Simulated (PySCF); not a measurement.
## Electronic structure of C₇H₈O in real space

Input file:

```
{"job": {"kind": "uv", "xc": "PBE0", "basis": "def2-SVPD", "dynamic": true, "nstates": 6, "ntriplets": 0}, "charge": 0, "multiplicity": 1}
O     -0.321258    -1.182776     1.428570
C     -0.714933    -0.390463     0.375141
C     -0.251594     1.109444     0.395052
C      1.247676     0.881023     0.214083
C      1.393668    -0.157778    -0.620159
C     -0.006053    -0.632630    -1.004676
C     -0.691416     0.481754    -1.781530
C     -0.837833     1.519976    -0.947976
H      0.641112    -1.095588     1.495458
H     -1.808340    -0.476061     0.290250
H     -0.549390     1.708892     1.264898
H      2.032207     1.500271     0.651289
H      2.323872    -0.571294    -1.012216
H     -0.076767    -1.643004    -1.427509
H     -0.992474     0.416875    -2.827682
H     -1.284807     2.491561    -1.161392
```

Command:

```sh
OMP_NUM_THREADS=1 python probes_run.py task.json out
```

Geometry: PBE0-D3(BJ)/def2-SVP.

The calculation used PBE0/def2-SVPD, SCF density, gas phase (PySCF).

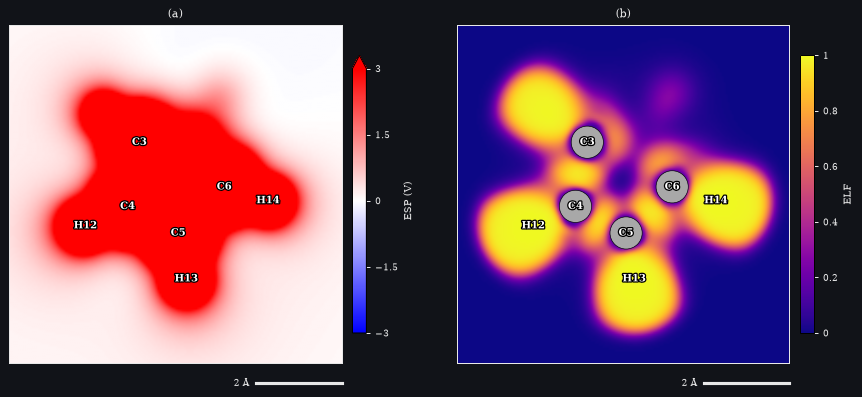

Figure 1. (a) molecular electrostatic potential; (b) ELF on the plane of atoms C3, C4 and H12. Grey discs cover the atomic cores in the ELF map.

Describe what can be read from this map.

Answer. The section cuts through C and H sites. C–C (1.34 Å): the ELF peaks at about 0.90 between the atoms: a short, multiple covalent bond. C–C (1.53 Å): the ELF peaks at about 0.95 between the atoms: localised, covalent bonding. C–H (1.09 Å): the ELF climbs to about 1 towards the hydrogen, as it does in any bond to H; a covalent bond by its length. The potential has no marked negative region in this plane.

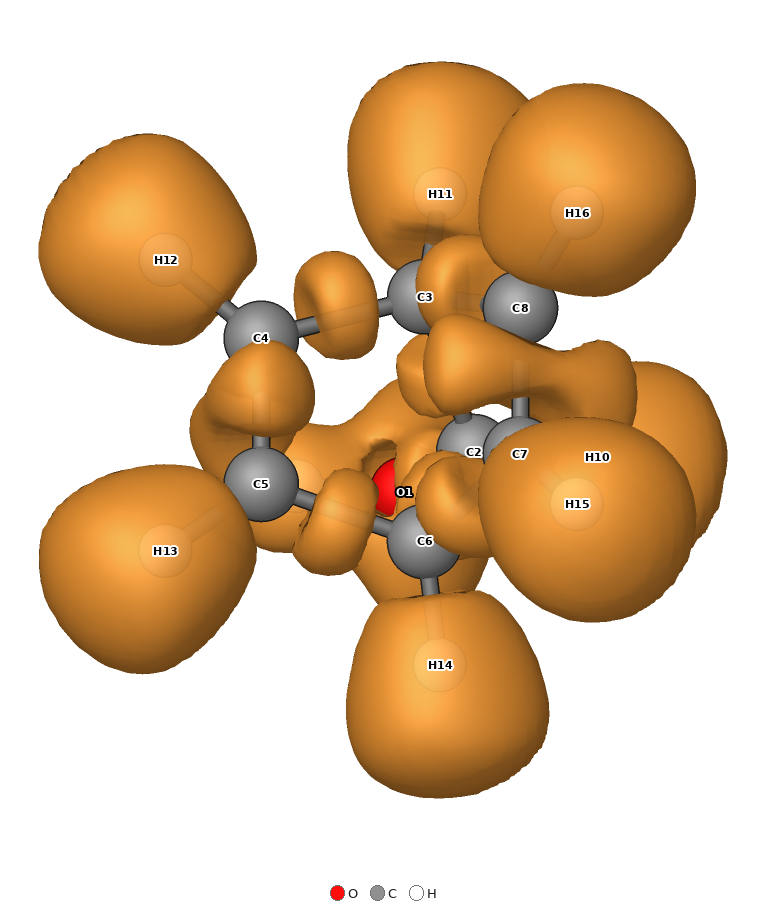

Figure 2. Isosurface of the ELF at 0.75 (orange), seen at an oblique angle. Core shells and regions of very low density are left out.

Identify the bonds, lone pairs and shells in this picture.

Answer. At this value the surface marks out eight regions between bonded C–C atoms (shared pairs), seven regions around hydrogen nuclei and one joined region spread over several atoms (H, O), in which their bonds and any lone pairs are merged.


 C–O (1.38 Å): the ELF peaks at about 0.90 between the atoms (a shared but strongly polarised pair).

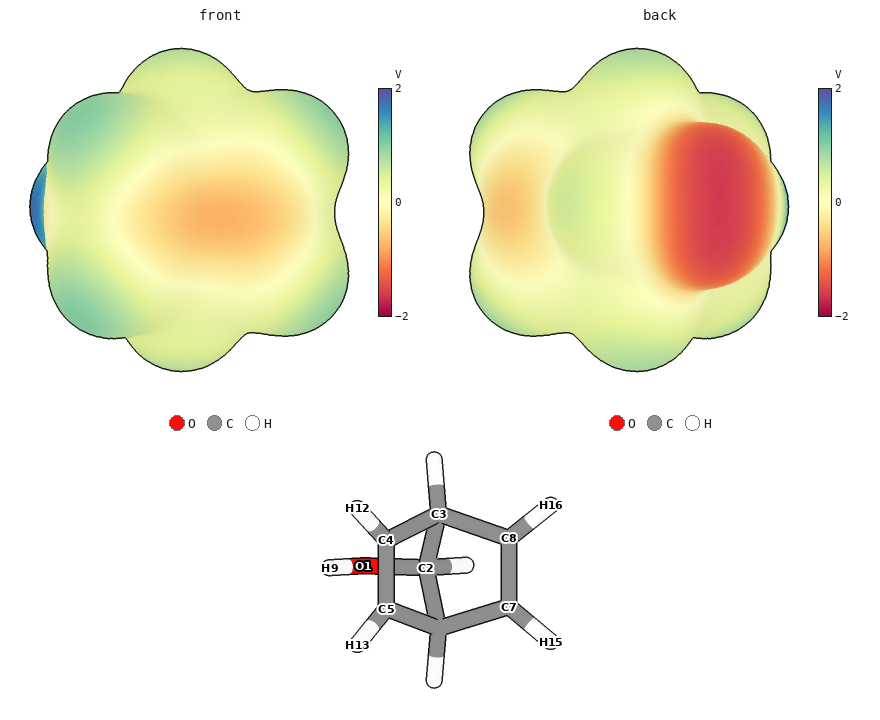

Figure 3. The molecular electrostatic potential painted on the density surface at 0.002 e/bohr³, seen from the front and from behind; red is negative and blue positive. The bare structure is drawn below in the same view.

Describe the electrostatic potential map.

Answer. The most negative region (about −1.6 V) lies over O1, the most positive (about +1.7 V) over H9. O1 is a likely acceptor of a hydrogen bond.

What dipole moment does the calculation give?

Answer. Its dipole moment is 1.63 D.

The TDDFT PBE0/def2-SVPD run behind this (16 atoms in its input) needed 1.7 min of wall time on one thread of Arm Neoverse N1, with a peak memory of 0.95 GiB. The host was shared with other jobs, which can slow a run.
